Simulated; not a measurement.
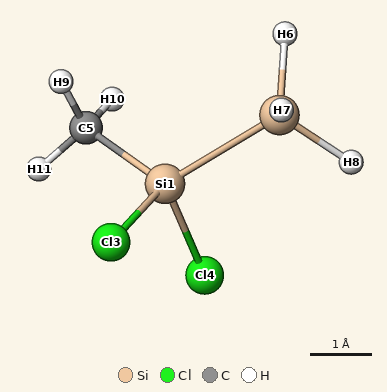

CH6Cl2Si2, before the relaxation. The picture is a ball-and-stick view, seen from a free direction.



The calculation used an electronic-structure code, RKS PBE0-D4/def2-TZVP.

Input
```yaml
crystal:
  periodic: [false, false, false]
  atoms:
    - {symbol: Si, position_ang: [-0.151986, 1.475113, -0.267553]}
    - {symbol: Si, position_ang: [1.878956, 0.304976, -0.294640]}
    - {symbol: Cl, position_ang: [-1.429300, 0.646408, -1.699040]}
    - {symbol: Cl, position_ang: [0.241942, 3.389449, -0.945641]}
    - {symbol: C, position_ang: [-1.088860, 1.627625, 1.319430]}
    - {symbol: H, position_ang: [2.365317, 0.045888, 1.084392]}
    - {symbol: H, position_ang: [1.772016, -0.959108, -1.065207]}
    - {symbol: H, position_ang: [2.880939, 1.169297, -0.979841]}
    - {symbol: H, position_ang: [-1.370446, 0.633419, 1.667563]}
    - {symbol: H, position_ang: [-0.458903, 2.107425, 2.072690]}
    - {symbol: H, position_ang: [-1.980064, 2.240081, 1.168169]}
basis:
  gaussian: {orbitals: def2-TZVP}
hamiltonian: {xc: pbe0, dispersion: d4}
relax: {f_tol: 0.005, max_steps: 200}
```

Launched with:
```bash
dft run in.yaml --threads 4 --pin off --events-out ev --progress --plain --max-ram 66560MiB --backend cuda --devices 0, --max-vram 37GiB
```

> Where does the relaxation end?

The energy falls by 0.075 eV in 15 accepted moves (16 points after the start). Largest force component: 0.61 eV/Å at the start, 0.0012 eV/Å at the end. The line search rejected the trial step at point 4 of the run, counted from 0. The forces were under the threshold at step 13 (counted from 0), but the run went on from there. The largest move after the best rigid fit is that of H7, 0.96 Å. By element the largest moves are H 0.96 Å, Cl 0.46 Å, C 0.16 Å, Si 0.15 Å. Some distances before and after: Si1–Cl3 2.090 → 2.061 Å, Si1–Cl4 2.069 → 2.061 Å, Si1–Si2 2.344 → 2.337 Å, Si2–H8 1.490 → 1.485 Å. Among the angles between lasting bonds that change: Si2–Si1–C5 119.3° → 115.8°, Cl3–Si1–Cl4 105.0° → 108.0°, Si1–Si2–H7 111.6° → 109.5°. Among other motions, groups turn about Si1–Si2 by about 50°. The run took about 22 s of wall time on a shared GPU.

The structure at the end:

```xyz
11

Si   -0.0999    1.6108   -0.2797
Si    1.8717    0.3562   -0.2947
Cl   -1.2445    1.0100   -1.8847
Cl    0.4062    3.5884   -0.5632
C    -1.1274    1.4806    1.2581
H     2.7415    0.7848    0.8330
H     1.5441   -1.0860   -0.1369
H     2.5788    0.5711   -1.5823
H    -1.4332    0.4446    1.4214
H    -0.5551    1.8207    2.1243
H    -2.0226    2.0994    1.1650
```

After the run, drawn alike:

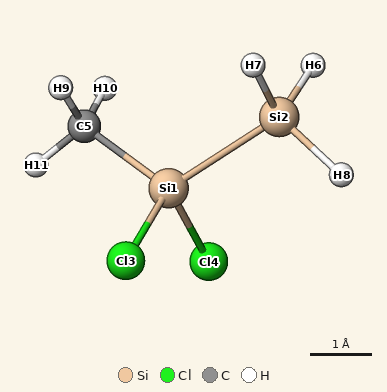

Hardware: one NVIDIA H100 GPU, with 4 threads of AMD EPYC 7R13. The host and GPU were shared, and the program was a development build.
